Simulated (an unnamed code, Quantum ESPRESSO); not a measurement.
# From contact to tunnelling: vacuum gaps between two Pb(111) faces, part 3 of 4

Wanted: T at the Fermi level along a series, and its decay constant, for vacuum gaps between two Pb(111) faces.

Quantum ESPRESSO 7.5; plane-wave DFT, PBE, GBRV ultrasoft pseudopotentials; cross-check by the unnamed code with PAW datasets.

So far. Step 2 (Ground state, 3.5 Å): The run needed 8 iterations to bring the estimated error under 1e-07 Ry; the largest force on any atom, held or free, is 0.18 eV/Å.

### 4. The same in the unnamed code, 3.5 Å

As a check, the same structure is run in the unnamed code.

Level of this step: plane-wave DFT, PBE, unnamed-code PAW (unnamed code).

The input, input.yaml:

```yaml
crystal:
  lattice:
    - [3.5567471094, 0.0, 0.0]
    - [1.7783735547, 3.0802333515, 0.0]
    - [0.0, 0.0, 35.4447903943]
  atoms:
    - { symbol: Pb, position: [0.0, 0.0, 0.0] }
    - { symbol: Pb, position: [0.333333333, 0.333333333, 0.081932262] }
    - { symbol: Pb, position: [0.666666667, 0.666666667, 0.1638645241] }
    - { symbol: Pb, position: [0.0, 0.0, 0.2457967861] }
    - { symbol: Pb, position: [0.333333333, 0.333333333, 0.3277290481] }
    - { symbol: Pb, position: [0.666666667, 0.666666667, 0.4096613101] }
    - { symbol: Pb, position: [0.0, 0.0, 0.5084064278] }
    - { symbol: Pb, position: [0.333333333, 0.333333333, 0.5903386899] }
    - { symbol: Pb, position: [0.666666667, 0.666666667, 0.6722709519] }
    - { symbol: Pb, position: [0.0, 0.0, 0.7542032139] }
    - { symbol: Pb, position: [0.333333333, 0.333333333, 0.8361354759] }
    - { symbol: Pb, position: [0.666666667, 0.666666667, 0.918067738] }
kpoints:
  mp_grid: { grid: [8, 8, 1] }
hamiltonian:
  xc: pbe
scf:
  occupations: { method: fermi_dirac, width: 0.1 }
  convergence: { dr2_threshold: 1.0e-08 }
output:
  transmission: { leads: [[0, 3]], e_range: [-0.4, 0.4], de: 0.4, kmesh: [8, 8] }
  write_potential: true
  write_density: true
  volumetric_format: npy
  elf: true
```

Started as:

```console
dft run input.yaml --threads 4 --pin off --max-ram 8192MiB --backend cpu --events-out ev --progress --plain --runs-dir out
```

Numbers of over 12 decimals in the logs are rounded to 6 here.

Output:

```text
Engine: dft, aarch64-unknown-linux-gnu
Pseudopotentials: kind: paw
Pseudopotential: Pb, paw, valence charge 14, recommended cutoff 420 eV (normal), Pb.paw
Functional definition: PBE
  parameter kappa = 0.804
  parameter beta = 0.066725
  exchange = pbe_x(kappa = kappa, mu = beta*pi^2/3)
  correlation = pbe_c(beta = beta)
Crystal: 12 atoms, lattice volume = 388.319 Å³
Basis set: ecut = 420 eV, 7493 PW (Γ)
Bands: 101, of which v1, the nominal top of the filled ones, is band 84 counted from 1 (83 counted from 0)
Symmetry: 12 space group operations
Space group: P-3m1 (ITA 164), of the structure as read, at distance tolerance 7.3e-5 Å
k-points: 10 of 64
Non-local potential: Pb, projectors of the file, l = 0: 2, l = 1: 2, l = 2: 2, l = 3: 2
PAW form: soft (Blöchl's): semilocal exchange-correlation on the pseudo side does not see the compensation charge
PAW one-centre angular grid: Pb, 590 points (default); XC on 64 Gauss nodes
Initial density: superposition of atomic densities (neutral atoms: chi_scale 0, normalization atom), corrected by the library's trained network
Initial wavefunctions: pseudopotential atomic-orbital guess
Functional: x = pbe(κ = 0.804, μ = 0.219515), c = pbe(β = 0.066725)
SCF iter   1: F=—  HF=-142877.065806 eV  |F-HF|=—  |Δ(HF+E_count)|=         —  Δρ=6.22e-4  dr2=1.63e-2  ethr=1.77e-3  ⟨swp⟩=7.5  Hψ=4582  notcnv=0  defer=1
preconditioner: auto → Kerker (q_TF=auto, 2.373 Å⁻¹)  [metal: Δε(μ)=0.042 eV  Ē_g=15.899 eV  σ=0.100 eV  W_gap=0.10  n_scr=104 (ndim 8)  ℏωp=24.4 eV  f_vac=0.000  D(μ)=6.37/eV (n_scr^D=18)]
SCF iter   2: F=—  HF=-142877.067302 eV  |F-HF|=—  |Δ(HF+E_count)|=   1.50e-3  Δρ=4.22e-4  dr2=7.64e-3  ethr=9.69e-6  ⟨swp⟩=2.0  Hψ=1646  notcnv=0  defer=1
SCF iter   3: F=—  HF=-142877.067293 eV  |F-HF|=—  |Δ(HF+E_count)|=   8.40e-6  Δρ=8.74e-5  dr2=2.97e-4  ethr=4.55e-6  ⟨swp⟩=1.2  Hψ=989  notcnv=0  defer=1
SCF iter   4: F=—  HF=-142877.067286 eV  |F-HF|=—  |Δ(HF+E_count)|=   7.14e-6  Δρ=5.70e-5  dr2=4.30e-5  ethr=1.77e-7  ⟨swp⟩=1.3  Hψ=985  notcnv=0  defer=1
SCF iter   5: F=—  HF=-142877.067275 eV  |F-HF|=—  |Δ(HF+E_count)|=   1.10e-5  Δρ=9.93e-6  dr2=1.30e-6  ethr=2.56e-8  ⟨swp⟩=1.7  Hψ=1009  notcnv=0  defer=1
SCF iter   6: F=—  HF=-142877.067395 eV  |F-HF|=—  |Δ(HF+E_count)|=   1.20e-4  Δρ=5.15e-6  dr2=6.39e-7  ethr=7.76e-10  ⟨swp⟩=2.2  Hψ=1320  notcnv=0  defer=1
SCF iter   7: F=—  HF=-142877.067395 eV  |F-HF|=—  |Δ(HF+E_count)|=   1.59e-8  Δρ=1.55e-6  dr2=5.02e-8  ethr=3.80e-10  ⟨swp⟩=1.0  Hψ=976  notcnv=0  defer=1
SCF iter   8: F=—  HF=-142877.067395 eV  |F-HF|=—  |Δ(HF+E_count)|=   1.43e-9  Δρ=5.47e-7  dr2=1.19e-8  ethr=5.95e-12  ⟨swp⟩=6.7  Hψ=3108  notcnv=0
SCF iter   9: F=-142877.067395 eV  HF=-142877.067395 eV  |F-HF|=5.82e-10  |Δ(HF+E_count)|=  2.04e-10  Δρ=2.18e-7  dr2=8.23e-10  ethr=5.95e-12  ⟨swp⟩=2.0  Hψ=1801  notcnv=0
SCF 1 converged in 9 iterations: F = -142877.067395 eV  dr2 = 8.23e-10
  greatest PAW one-centre occupation: 0.979 electrons in one spin orbital (limit 2), on the Pb atom at site 6 (counted from 0), in its partial waves of l = 2
transmission: 46 of 440 steps passed
transmission: 88 of 440 steps passed
[...]
transmission: 440 of 440 steps passed
SCF converged after 9 iterations
Free energy (F): -142877.067395 eV
Harris-Foulkes:  -142877.067395 eV  (|F-HF|=5.82e-10)
Internal energy: -142876.865918 eV  (E = F + TS)
E sigma→0 (E₀):  -142876.966657 eV
Entropy (-TS):   -0.201477 eV (-16.790 meV/atom)
Fermi energy:    10.095251 eV
--- Per-component energies (eV) ---
  E_band       = -591.017463
  E_kinetic    = 3458.891062
  E_local      = -13078.595665  (includes V_loc(G=0)·N_el)
  E_nonlocal   = 4194.395242
  E_hartree    = 5217.282979
  E_xc         = -2645.787072
  E_vxc        = -1585.062251  (∫ρ·V_xc dr)
  E_paw        = -124865.739390  (= ΣΔE_a)
  E_vpaw       = -4015.212528  (= ΣTr[D̂ρ^β])
  E_aug_tail   = 0.000583  (compensation charges beyond the density's cutoff)
  E_ewald      = -15157.313658
  E_smearing   = -0.201477  (= −TS)
  E_closure    = -0.000000  (closes the sum)
  Σ components = -142877.067395   (vs F -142877.067395, Δ=0.00e0)
--- Band table (eV; the first three rows and the last of 10) ---
  k-point 0: bands = [... 80 lower, 12.9919, 15.1214, 15.3637, 15.3637, 15.4337, 15.4337, 15.4615, 15.5251, ... 13 higher]
  k-point 1: bands = [... 80 lower, 12.9004, 13.0601, 13.1401, 13.3113, 13.4693, 13.7458, 13.9461, 14.1823, ... 13 higher]
  k-point 2: bands = [... 80 lower, 10.3756, 10.4113, 10.5865, 10.7555, 11.0610, 11.5390, 11.8900, 11.9524, ... 13 higher]
  k-point 9: bands = [... 80 lower, 8.0573, 8.1139, 8.2727, 8.3336, 8.9388, 9.1762, 9.2611, 9.2919, ... 13 higher]
--- Transmission ---
  basis      : 91 plane waves across, 44 finite elements along
  points     : 10, standing for a mesh of 8 x 8
  energies   : 3 from -0.400000 to 0.400000 eV about the Fermi level, 0.400000 eV apart; the leads are filled to 0.000000 eV, and channels, transmission and decay are at 0.000000 eV
  crystal 0  : Pb3, at the sites [0, 3], period 8.7122 Å, over 34.85 Å; its Hamiltonian steps by up to 149.8 meV: too much for a lead, lay more layers or, if its atoms are ordered, name the step of that order
    offset         : up to 0.0000 Å between an atom of the period and one for which it stands
    channels       : 1.234375e0 a spin
    conductance    : none, the energies end too early or step too widely for 300 K: set another output.transmission.e_range or a lower de, or, where they end at an eighth of basis.ecutwfc, a higher one
    slowest decay  : 0.1017 /Å at (0.5000, 0.0000)
  junction   : crystal 0 to crystal 0, -1.45 to 25.28 Å
    transmission   : 9.790077e-1 a spin
    conductance    : none, the energies end too early or step too widely for 300 K: set another output.transmission.e_range or a lower de, or, where they end at an eighth of basis.ecutwfc, a higher one
```

Elapsed: 12 s, on 4 threads of Arm Neoverse V2, shared host; peak memory 1.1 GiB; 44 s of CPU time.

Numbers from this step:

```
free energy                                  : -142877.0674 eV
energy at zero smearing                      : -142876.9667 eV
smearing term TS                             : 0.2015 eV
Fermi energy                                 : 10.10 eV
symmetry operations                          : 12
transmission at the Fermi level, one spin    : 0.9790
step of the lead's Hamiltonian over a period : 149.8 meV
```

Per spin; mean over the k mesh across the current. Table of transmission, zone mean by energy, zero at the Fermi level:

| energy (eV) | transmission, zone mean |
| --- | --- |
| -0.400 | 0.989 |
| 0.000 | 0.979 |
| 0.400 | 1.17 |

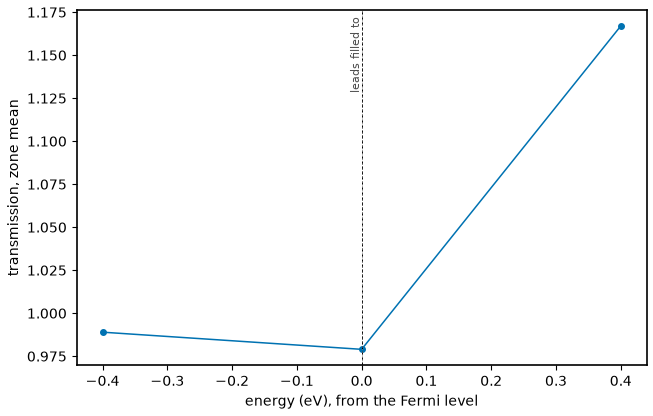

Transmission, zone mean, plotted against energy.

Per spin; mean over the k mesh across the current. Table of open channels, zone mean by energy, zero at the Fermi level:

| energy (eV) | open channels, zone mean |
| --- | --- |
| -0.400 | 1.42 |
| 0.000 | 1.23 |
| 0.400 | 1.52 |

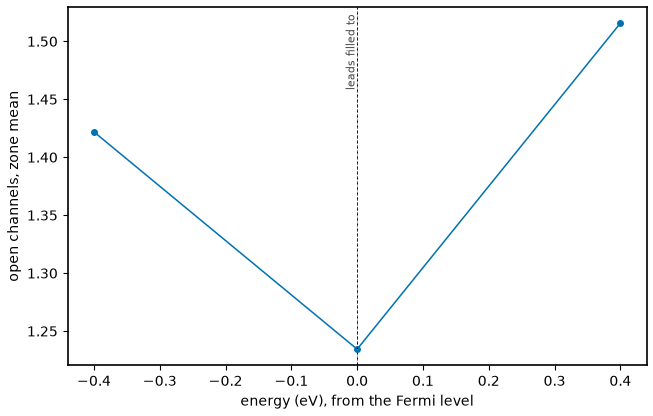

Open channels, zone mean against energy.

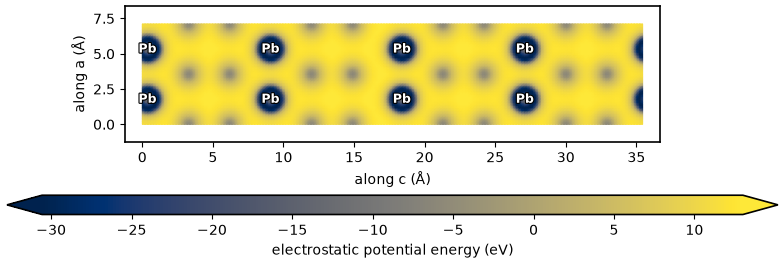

Electrostatic potential energy in the ca plane at fractional y = 0.000, with atoms of Pb within 0.2 Å of it. With pseudopotentials it is smooth inside the atoms' cores, unlike the true potential. The map starts off the cell's origin, so that atoms lie inside it.

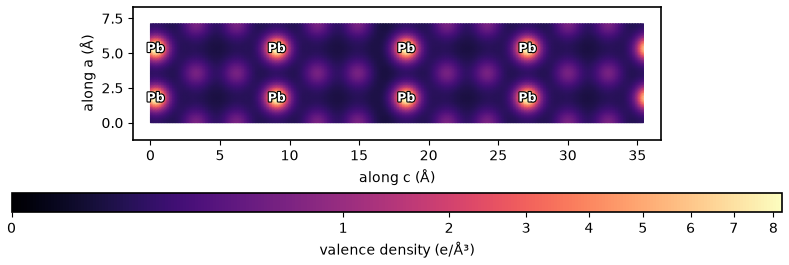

Valence density in the ca plane at fractional y = 0.000, with atoms of Pb within 0.2 Å of it. It is the smooth field of the valence electrons, not physical close to the nuclei. The map starts off the cell's origin, so that atoms lie inside it. The colour scale is stretched toward low values.

The unnamed code finds T = 0.979 against pwcond's 0.981.

### 5. Ground state, 4.5 Å

Level of this step: plane-wave DFT, PBE, GBRV ultrasoft pseudopotentials (Quantum ESPRESSO 7.5).

The input, j1.scf.in:

```
&control
  prefix = 'j1.scf'
  outdir = './out'
  pseudo_dir = './pseudo'
  calculation = 'scf'
  tprnfor = .true.
/
&system
  ibrav = 0
  nat = 12
  ntyp = 1
  ecutwfc = 40
  ecutrho = 200
  occupations = 'smearing'
  smearing = 'mv'
  degauss = 0.01
/
&electrons
  conv_thr = 1e-07
  mixing_beta = 0.25
  electron_maxstep = 120
  mixing_mode = 'local-TF'
/
ATOMIC_SPECIES
  Pb  207.2000  pb_pbe_v1.uspp.F.UPF
CELL_PARAMETERS angstrom
  3.55674710936833 0.00000000000000 0.00000000000000
  1.77837355468417 3.08023335154985 0.00000000000000
  0.00000000000000 0.00000000000000 36.44479039426199
ATOMIC_POSITIONS crystal
  Pb  0.000000000000 0.000000000000 0.000000000000
  Pb  0.333333333000 0.333333333000 0.079684142030
  Pb  0.666666667000 0.666666667000 0.159368284060
  Pb  0.000000000000 0.000000000000 0.239052426089
  Pb  0.333333333000 0.333333333000 0.318736568119
  Pb  0.666666667000 0.666666667000 0.398420710149
  Pb  0.000000000000 0.000000000000 0.521895147821
  Pb  0.333333333000 0.333333333000 0.601579289851
  Pb  0.666666667000 0.666666667000 0.681263431881
  Pb  0.000000000000 0.000000000000 0.760947573911
  Pb  0.333333333000 0.333333333000 0.840631715940
  Pb  0.666666667000 0.666666667000 0.920315857970
K_POINTS automatic
  8 8 1 0 0 0
```

Started as:

```console
OMP_NUM_THREADS=1 mpirun -n 4 pw.x -nk 4 -in j1.scf.in > j1.scf.out
```

Output:

```text
[banner, memory and clock lines left out]
Program PWSCF v.7.5 starts
[...]
Message from routine setup:
[...]
number of electrons       =       168.00
     number of Kohn-Sham states=          101
     kinetic-energy cutoff     =      40.0000  Ry
     charge density cutoff     =     200.0000  Ry
[...]
number of k points=    10  Marzari-Vanderbilt smearing, width (Ry)=  0.0100
[...]
Dense  grid:   128531 G-vectors     FFT dimensions: (  32,  32, 320)
[...]
negative rho (up, down):  1.943E-01 0.000E+00
     Starting wfcs are  108 randomized atomic wfcs
[...]
negative rho (up, down):  1.939E-01 0.000E+00
[...]
estimated scf accuracy    <       0.10654511 Ry
[...]
negative rho (up, down):  1.934E-01 0.000E+00
[...]
estimated scf accuracy    <       0.07299568 Ry
[...]
negative rho (up, down):  1.948E-01 0.000E+00
[...]
estimated scf accuracy    <       0.00049704 Ry
[...]
negative rho (up, down):  1.965E-01 0.000E+00
[...]
estimated scf accuracy    <       0.00020935 Ry
[...]
negative rho (up, down):  1.978E-01 0.000E+00
[...]
estimated scf accuracy    <       0.00006295 Ry
[...]
negative rho (up, down):  1.976E-01 0.000E+00
[...]
estimated scf accuracy    <       0.00000710 Ry
[...]
negative rho (up, down):  1.976E-01 0.000E+00
[...]
estimated scf accuracy    <       0.00000178 Ry
[...]
negative rho (up, down):  1.977E-01 0.000E+00
[...]
estimated scf accuracy    <       0.00000053 Ry
[...]
negative rho (up, down):  1.978E-01 0.000E+00
[...]
estimated scf accuracy    <       0.00000013 Ry
[...]
negative rho (up, down):  1.977E-01 0.000E+00
[...]
the Fermi energy is    10.0154 ev
!    total energy              =   -1969.86713833 Ry
     estimated scf accuracy    <          4.6E-09 Ry
     smearing contrib. (-TS)   =      -0.00093658 Ry
     internal energy E=F+TS    =   -1969.86620176 Ry
[...]
one-electron contribution =    -622.57679241 Ry
     hartree contribution      =     432.23020651 Ry
     xc contribution           =    -760.38570965 Ry
     ewald contribution        =   -1019.13390621 Ry
     convergence has been achieved in  10 iterations
     negative rho (up, down):  1.977E-01 0.000E+00
[...]
Total force =     0.011471     Total SCF correction =     0.000324
[...]
```

This step gave:

* free energy: -26801.4078 eV
* Fermi energy: 10.02 eV

### 6. The open system, 4.5 Å

The input, j1.cond.in:

```
&inputcond
  outdir = './out'
  prefixt = 'j1.scf'
  tran_file = 'j1.cond.dat'
  bdl = 2.4494897422
  bds = 10.2466633891
  ikind = 1
  ewind = 4.0
  epsproj = 1e-05
  nz1 = 7
  energy0 = 0.4
  denergy = -0.4
/
10
  0.00000000 0.00000000 0.01562500
  0.00000000 0.12500000 0.09375000
  0.00000000 0.25000000 0.09375000
  0.00000000 0.37500000 0.09375000
  0.00000000 0.50000000 0.04687500
  0.12500000 0.25000000 0.09375000
  0.12500000 0.37500000 0.18750000
  0.12500000 0.50000000 0.18750000
  0.25000000 0.50000000 0.09375000
  0.25000000 0.62500000 0.09375000
3
```

Started as:

```console
OMP_NUM_THREADS=1 mpirun -n 4 pwcond.x -in j1.cond.in > j1.cond.out
```

Output:

```text
[banner, memory and clock lines left out]
Program PWCOND v.7.5 starts
[citation notice left out]

[...]
./out/j1.scf.save/

[...]
negative rho (up, down):  1.977E-01 0.000E+00
     Reading collected, re-writing distributed wavefunctions

===== INPUT FILE containing all the regions =====

     GEOMETRY:

     lattice parameter (alat)  =       6.7213  a.u.
     the volume                =    2694.4409 (a.u.)^3
     the cross section         =      39.1232 (a.u.)^2
     l of the unit cell        =      10.2467 (alat)
[...]
1 -->     1     0.03025     0.56702
    1 -->     2     0.01557     0.21243
    1 -->     3     0.01118     0.16356
   Total T_j, R_j =    0.05700  0.94300

    2 -->     1     0.01553     0.21243
    2 -->     2     0.01503     0.00152
    2 -->     3     0.00404     0.75145
   Total T_j, R_j =    0.03460  0.96540

    3 -->     1     0.01039     0.16356
    3 -->     2     0.00465     0.75146
    3 -->     3     0.00983     0.06012
   Total T_j, R_j =    0.02487  0.97513

E-Ef(ev), T(x2 spins) =   -0.4000000   0.2329321
   T_tot     0.40000      0.93015E+00
   T_tot     0.00000      0.73482E+00
   T_tot    -0.40000      0.64697E+00

[...]
```

Numbers from this step:

```
transmission at the Fermi level, one spin : 0.3674
conductance                               : 0.3674 G₀
```

Per spin; mean over the k mesh across the current. Table of transmission, zone mean by energy, zero at the Fermi level:

| energy (eV) | transmission, zone mean |
| --- | --- |
| -0.400 | 0.323 |
| 0.000 | 0.367 |
| 0.400 | 0.465 |

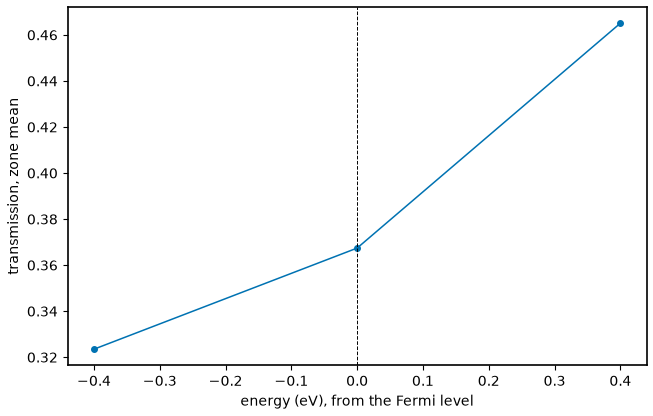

Transmission, zone mean, plotted against energy.

T goes from 0.981 to 0.367, a factor of 2.7.

### 7. Cross-check with the unnamed code, 4.5 Å

Level of this step: plane-wave DFT, PBE, unnamed-code PAW (unnamed code).

The input, input.yaml:

```yaml
crystal:
  lattice:
    - [3.5567471094, 0.0, 0.0]
    - [1.7783735547, 3.0802333515, 0.0]
    - [0.0, 0.0, 36.4447903943]
  atoms:
    - { symbol: Pb, position: [0.0, 0.0, 0.0] }
    - { symbol: Pb, position: [0.333333333, 0.333333333, 0.079684142] }
    - { symbol: Pb, position: [0.666666667, 0.666666667, 0.1593682841] }
    - { symbol: Pb, position: [0.0, 0.0, 0.2390524261] }
    - { symbol: Pb, position: [0.333333333, 0.333333333, 0.3187365681] }
    - { symbol: Pb, position: [0.666666667, 0.666666667, 0.3984207101] }
    - { symbol: Pb, position: [0.0, 0.0, 0.5218951478] }
    - { symbol: Pb, position: [0.333333333, 0.333333333, 0.6015792899] }
    - { symbol: Pb, position: [0.666666667, 0.666666667, 0.6812634319] }
    - { symbol: Pb, position: [0.0, 0.0, 0.7609475739] }
    - { symbol: Pb, position: [0.333333333, 0.333333333, 0.8406317159] }
    - { symbol: Pb, position: [0.666666667, 0.666666667, 0.920315858] }
kpoints:
  mp_grid: { grid: [8, 8, 1] }
hamiltonian:
  xc: pbe
scf:
  occupations: { method: fermi_dirac, width: 0.1 }
  convergence: { dr2_threshold: 1.0e-08 }
output:
  transmission: { leads: [[0, 3]], e_range: [-0.4, 0.4], de: 0.4, kmesh: [8, 8] }
  write_potential: true
  write_density: true
  volumetric_format: npy
```

Started as:

```console
dft run input.yaml --threads 4 --pin off --max-ram 8192MiB --backend cpu --events-out ev --progress --plain --runs-dir out
```

Output:

```text
[...]
Crystal: 12 atoms, lattice volume = 399.275 Å³
Basis set: ecut = 420 eV, 7723 PW (Γ)
Bands: 101, of which v1, the nominal top of the filled ones, is band 84 counted from 1 (83 counted from 0)
Symmetry: 12 space group operations
[...]
k-points: 10 of 64
[...]
k-point 9: bands = [... 80 lower, 7.6890, 7.8173, 7.8855, 7.9554, 8.5957, 8.7742, 8.9307, 8.9379, ... 13 higher]
--- Transmission ---
  basis      : 91 plane waves across, 46 finite elements along
  points     : 10, standing for a mesh of 8 x 8
[...]
channels       : 1.234375e0 a spin
[...]
slowest decay  : 0.1025 /Å at (0.5000, 0.0000)
  junction   : crystal 0 to crystal 0, -1.45 to 26.28 Å
    transmission   : 3.672946e-1 a spin
[...]
[key lines of the parts left out:]
SCF converged after 7 iterations
Free energy (F): -142876.832863 eV
Fermi energy:    9.716864 eV
```

It took 12 s on 4 threads; peak memory 1.1 GiB.

Numbers from this step:

| Item | Value |
| --- | --- |
| free energy | -142876.8329 eV |
| energy at zero smearing | -142876.7279 eV |
| smearing term TS | 0.2099 eV |
| Fermi energy | 9.717 eV |
| transmission at the Fermi level, one spin | 0.3673 |
| step of the lead's Hamiltonian over a period | 167.3 meV |

Per spin; mean over the k mesh across the current. Transmission, zone mean against energy, zero at the Fermi level:

| energy (eV) | transmission, zone mean |
| --- | --- |
| -0.400 | 0.324 |
| 0.000 | 0.367 |
| 0.400 | 0.463 |

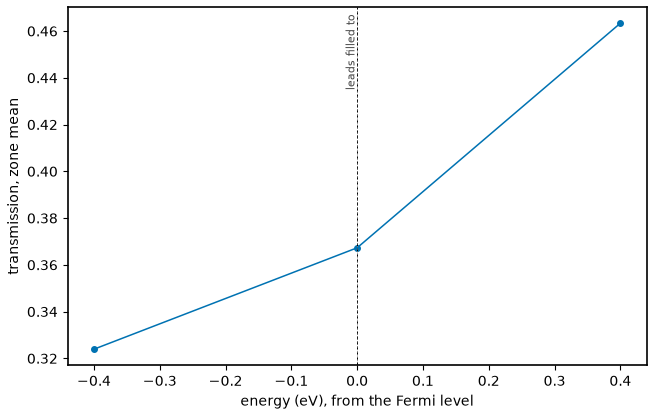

Transmission, zone mean, plotted against energy.

The unnamed code finds T = 0.367 against pwcond's 0.367.

(Continued in part 4 of 4.)

[Logs are printed without paths, hosts, clocks, repeated set-up lines and the standing remarks that a program may print on its own settings, such as how far it seeks lower states.]

[Hosts, paths, dates, database ids (printed as entryN), source tags and the programs' standing remarks are cut or masked in the printed files.]

[Maps of the electrostatic potential energy from the unnamed code leave out the sawtooth potential of an applied field or a dipole correction, so their vacuum need not be flat; planar profiles and work functions include it.]
